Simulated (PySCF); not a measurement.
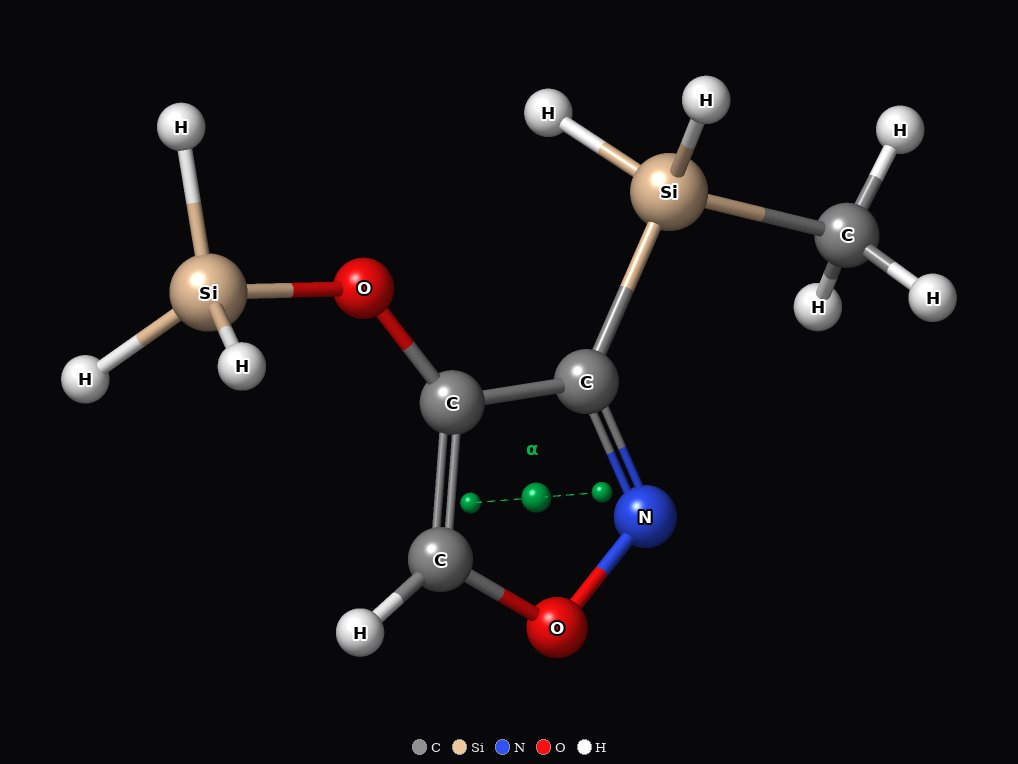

The small points mark where nucleus-independent chemical shifts (NICS) were computed: at the centre of each lettered ring and 1 Å above and below it. Computed geometry: GFN2-xTB optimisation. No frequency run is at hand to confirm it as a minimum. Properties computed with GIAO PBE0/pcSseg-1 NMR shielding, non-relativistic, gas phase (PySCF 2.14.0).

Give NICS(0), NICS(1) and the out-of-plane component NICS(1)zz for each ring (means of the two sides).

```tsv
ring	members	NICS(0)	NICS(1)	NICS(1)zz
α	C3NO	−12.3	−10.9	−25.9
```

Values in ppm.

What do the values say about the ring currents?

Ring α: diatropic, as in an aromatic ring. NICS is one index among several.

The geometry is semi-empirical. Around Si such bond lengths and angles can be off by a tenth of an ångström or more and by several degrees, and values that hang on the shape move with them.

Run time: the PBE0/pcSseg-1 NMR shielding run behind this (18 atoms in its input) took 77 s of wall time on one thread of Arm Neoverse N1, with a peak memory of 0.95 GiB. The host was shared with other jobs, which can slow a run.
